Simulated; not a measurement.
# What passes: C chain with one H atom in line

The transmission of a C chain with one H atom in line, at zero bias (PBE). The grey steps count the channels that the perfect lead has open at each energy, the most that could pass. The atoms stand where they were built, without relaxation. Both spins are treated alike.

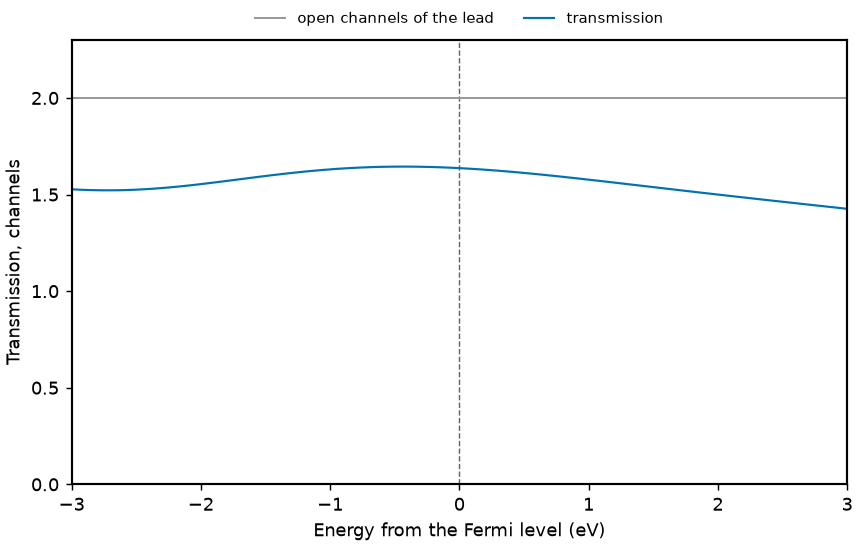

At the Fermi level the lead offers two channels for each spin, of which 1.64 get through. That makes a conductance of 1.64 G₀ (G₀ = 2e²/h). The leads are straight, evenly spaced chains, which a free chain of such atoms needn't be.

Values given without a source come from calculations.

Run time: 28 s on 2 threads of Intel Xeon 6975P-C (Granite Rapids), shared host (SCF and transmission, PBE, HC12, 13 atoms, k-mesh 1×1×5, cutoff 420 eV).
